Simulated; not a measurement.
System: InBi₂P (slab).

```xyz
4
Lattice="4.2412 0.0000 0.0000 -2.1206 3.6730 0.0000 0.0000 0.0000 19.7516" Properties=species:S:1:pos:R:3 pbc="T T T"
In    0.0000    2.4487    5.0043
P     2.1206    1.2243    4.5000
Bi    0.7068    2.0406   11.4516
Bi    2.8275    0.8162    9.7042
```

A point of a scan over the structure, not its minimum; PAW files of the earlier set (soft_1).

All numbers below come from an electronic-structure code, DFT PBE+D3(BJ), scalar-relativistic, plane waves, PAW.

Q: What can the converged valence pseudo-density and electron localisation function tell about the bonding?

A: In–P (2.50 Å): ρ at the midpoint is about 0.48 e/Å³; the ELF peaks at about 0.85 in the valence shell of P, 0.8 Å from its nucleus, and is about 0.55 at the midpoint.
Bi–Bi (3.01 Å): ρ is about 0.32 e/Å³ halfway; the ELF reaches about 0.55 near the midpoint.

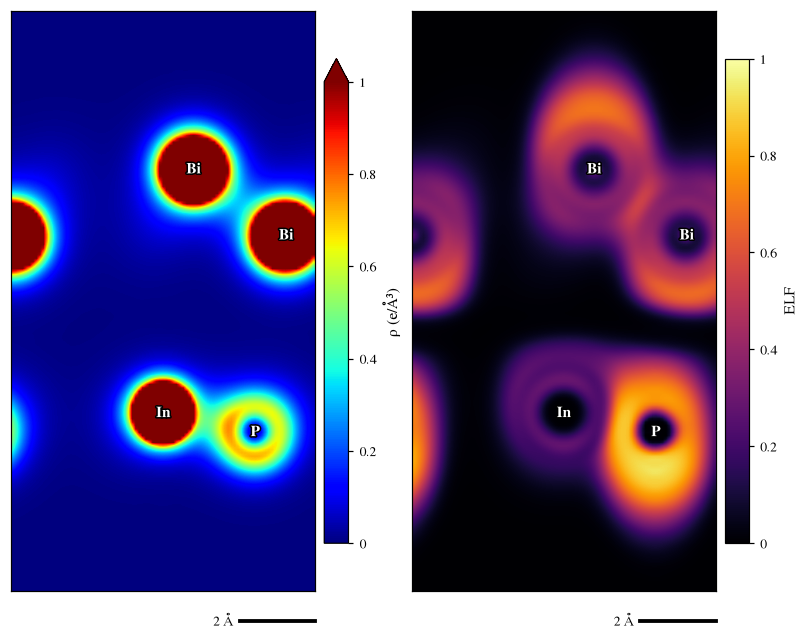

Computed valence pseudo-density and electron localisation function on the (110) plane of the calculation cell, a cut from vacuum to vacuum, in this order. 

Run time: the PBE+D3(BJ) single point behind this (4 atoms in its input) took 30 s (wall time) on one thread of Arm Neoverse V2, with a peak memory of 0.51 GiB. Command: `dft run input.yaml --threads 1 --pin off --max-ram 3072MiB --backend cpu --events-out ev --progress --plain --runs-dir out`. The host was shared, and the program was a development build.
